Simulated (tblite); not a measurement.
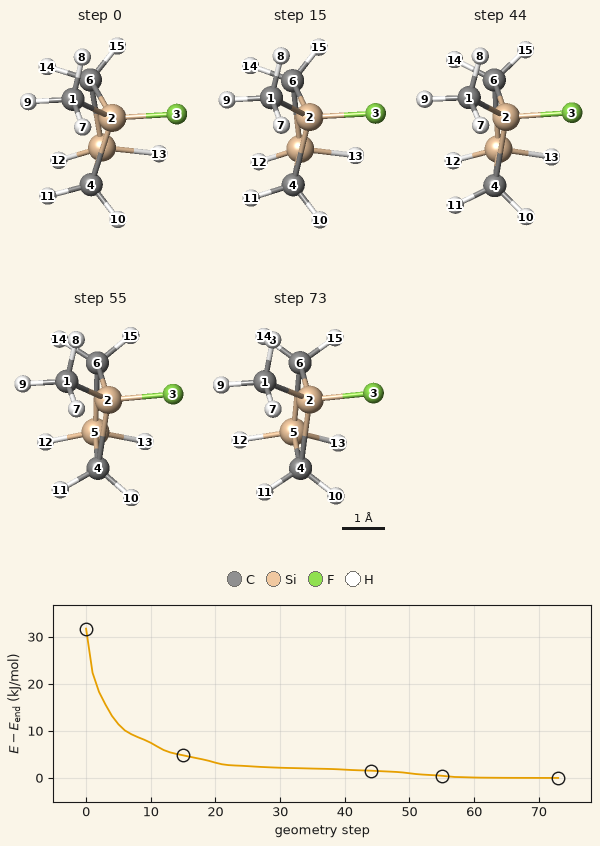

Frames of a relaxation of C₃H₉FSi₂, marked on the history of the run. A ball-and-stick model, seen from a free direction.

Theory: GFN2-xTB geometry optimisation, gas phase in tblite 0.8.0. 

Q: What happens along the run?

A: Over 73 geometry steps the energy falls by 31.8 kJ/mol. The largest move after the best rigid fit is that of H13, 0.71 Å. Largest moves by element: H 0.71 Å, F 0.36 Å, C 0.24 Å, Si 0.22 Å. Some distances before and after: C1–Si2 1.827 → 1.889 Å, Si2–F3 1.584 → 1.630 Å, Si2–C4 1.871 → 1.910 Å, Si2–C6 1.884 → 1.910 Å. Among the angles between lasting bonds that change: C1–Si2–C4 114.5° → 120.3°, C1–Si2–F3 112.3° → 106.4°, Si2–C6–Si5 85.9° → 91.5°. Among other motions, torsion angles change about C4–Si5 by about 25°, Si5–C6 by about 25°. Cost: 2 s on 1 thread of Intel(R) Xeon(R) Processor @ 2.50GHz, on a shared host. From step 0 to 15: H atoms move most (0.16 Å), energy −26.9 kJ/mol. From step 15 to 44: H atoms move most (0.20 Å), energy −3.27 kJ/mol. From step 44 to 55: H12 moves most (0.25 Å), energy −1.08 kJ/mol. From step 55 to 73: H12 moves most (0.22 Å), energy −0.46 kJ/mol.

```
step  E − E(0), kJ/mol
   0              0.00
   1             -9.38
   2            -13.45
   3            -16.15
   4            -18.56
   5            -20.34
   6            -21.65
   7            -22.45
   8            -23.08
   9            -23.63
  10            -24.28
  13            -26.32
  17            -27.52
  20            -28.51
  23            -29.10
  27            -29.41
  30            -29.58
  33            -29.69
  37            -29.82
  40            -29.99
  43            -30.16
  46            -30.35
  50            -30.76
  53            -31.11
  56            -31.42
  60            -31.66
  63            -31.71
  66            -31.73
  70            -31.75
  73            -31.75
```
